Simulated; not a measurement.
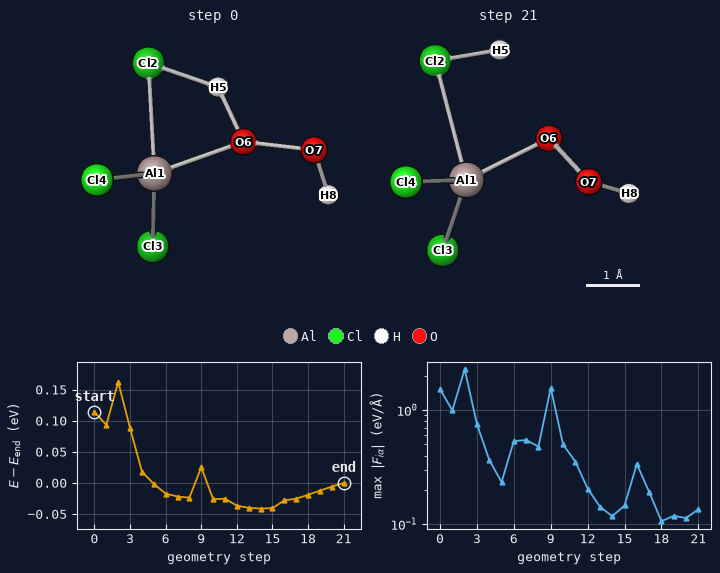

First and last geometry of a saddle-point search of AlH2O2Cl3, with the history of the run. A ball-and-stick model, seen face on.

Level of theory: RKS PBE0-D4/def2-SVP.

The input:
```yaml
crystal:
  periodic: [false, false, false]
  atoms:
    - {symbol: Al, position_ang: [-0.611200, -0.859600, -0.162300]}
    - {symbol: Cl, position_ang: [-1.988400, 0.913000, -0.546600]}
    - {symbol: Cl, position_ang: [0.044900, -1.661000, -1.920800]}
    - {symbol: Cl, position_ang: [-1.293100, -1.954200, 1.409000]}
    - {symbol: H, position_ang: [-0.598500, 1.204100, -0.027100]}
    - {symbol: O, position_ang: [0.442200, 0.552200, 0.297500]}
    - {symbol: O, position_ang: [1.660900, 1.123200, 0.738500]}
    - {symbol: H, position_ang: [2.343300, 0.682300, 0.211900]}
basis:
  gaussian: {orbitals: def2-SVP}
hamiltonian: {xc: pbe0, dispersion: d4}
saddle:
  max_steps: 30
```

Launched with:
```bash
dft run in.yaml --threads 8 --pin off --events-out ev --progress --plain --max-ram 19148MiB
```

Q: Read the history and describe the run.

A: The run was cut off at its time limit before the relaxation converged, so the last structure is only a point on the way. The input was poor on purpose: no mode guess. The largest move after the best rigid fit is that of H5, 0.79 Å. By element the largest moves are H 0.79 Å, O 0.78 Å, Al 0.35 Å, Cl 0.28 Å. Near-neighbour distances that change, for instance: H5–O6 1.270 → 2.019 Å, Al1–Cl2 2.277 → 2.546 Å, Cl2–H5 1.512 → 1.310 Å, Al1–Cl4 2.033 → 2.090 Å. Among the angles between lasting bonds that change: Al1–O6–O7 152.8° → 102.6°, Al1–Cl2–H5 62.4° → 78.7°, Cl3–Al1–O6 109.6° → 118.9°. Among other motions, groups turn about O6–O7 by about 80°. The energy falls by 0.114 eV in 21 geometry steps. Largest force component: 1.5 eV/Å at the start, 0.13 eV/Å at the end. The run took 2.5 min on 8 threads of Intel Xeon @ 2.50GHz (shared host).

| step | E − E(0), eV | largest force component, eV/Å |
| --- | --- | --- |
| 0 | 0.0000 | 1.5257 |
| 1 | -0.0206 | 0.9938 |
| 2 | 0.0484 | 2.2767 |
| 3 | -0.0259 | 0.7520 |
| 4 | -0.0956 | 0.3653 |
| 5 | -0.1156 | 0.2340 |
| 6 | -0.1311 | 0.5353 |
| 7 | -0.1358 | 0.5465 |
| 8 | -0.1376 | 0.4797 |
| 9 | -0.0887 | 1.5669 |
| 10 | -0.1401 | 0.4999 |
| 11 | -0.1392 | 0.3535 |
| 12 | -0.1505 | 0.2050 |
| 13 | -0.1539 | 0.1425 |
| 14 | -0.1551 | 0.1173 |
| 15 | -0.1544 | 0.1459 |
| 16 | -0.1418 | 0.3366 |
| 17 | -0.1393 | 0.1920 |
| 18 | -0.1329 | 0.1061 |
| 19 | -0.1262 | 0.1184 |
| 20 | -0.1198 | 0.1132 |
| 21 | -0.1140 | 0.1350 |
